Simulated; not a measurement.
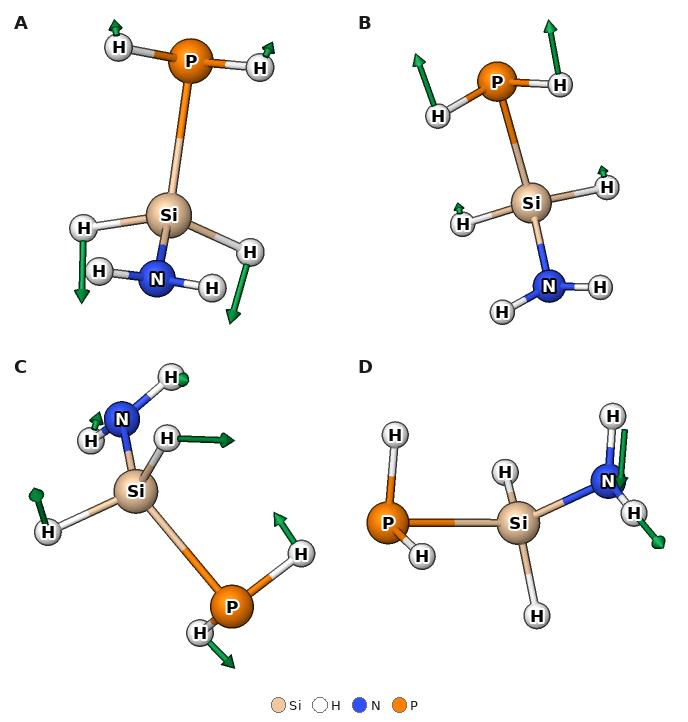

4 normal modes of one molecule or complex, as arrows. Harmonic vibrations computed with RKS PBE0-D4/def2-TZVP at a stationary point of the same level.

### Match the panels to the wavenumbers 407 cm⁻¹, 607 cm⁻¹, 888 cm⁻¹, 3688 cm⁻¹.

A: 888 cm⁻¹, H–Si–P bending
B: 607 cm⁻¹, H–P–Si bending
C: 407 cm⁻¹, angle bending
D: 3688 cm⁻¹, out-of-phase stretching of 2 N–H bonds

The PBE0-D4/def2-TZVP vibrational analysis behind this (9 atoms in its input) took 27 s of wall time on 8 threads of Arm Neoverse V2. The host was shared, and the program was a development build.
